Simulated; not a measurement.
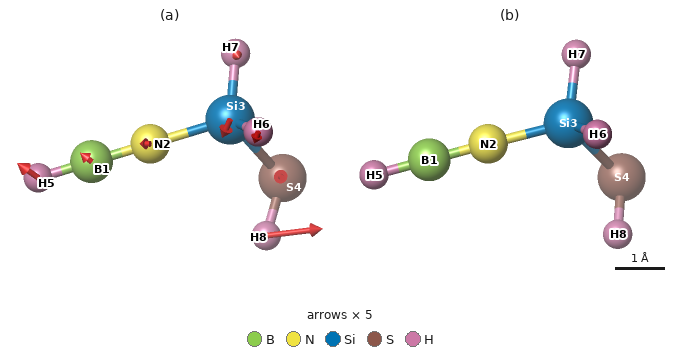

The structure of BSiNH$_{4}$S before (left) and after (right) a relaxation, at one scale. The red arrows give the displacements, magnified 5 times.

The picture is a ball-and-stick view, seen at a tilt.

Computed with RKS PBE0-D4/def2-TZVP. Settings: force threshold 0.005 eV/Å; at most 200 steps.

### Summarise the run.

The atom that moves furthest after the best rigid fit is H8 (0.25 Å). By element the largest moves are H 0.25 Å, Si 0.10 Å, S 0.08 Å, B 0.06 Å, N 0.05 Å. Some distances before and after: B1–H5 1.140 → 1.172 Å, Si3–H7 1.452 → 1.482 Å, Si3–H6 1.457 → 1.482 Å, Si3–S4 2.158 → 2.135 Å. Among the angles between lasting bonds that change: H6–Si3–H7 116.4° → 110.8°, N2–Si3–S4 109.3° → 113.0°. After 7 geometry steps the energy has fallen by 7.37 kJ/mol. Largest force component: 1.2 eV/Å at the start, 0.0047 eV/Å at the end.

The PBE0-D4/def2-TZVP relaxation behind this (8 atoms in its input) took 54 s of wall time on 2 threads of Intel Xeon Platinum 8259CL. The host was shared, so the time is rough. The program was a development build.
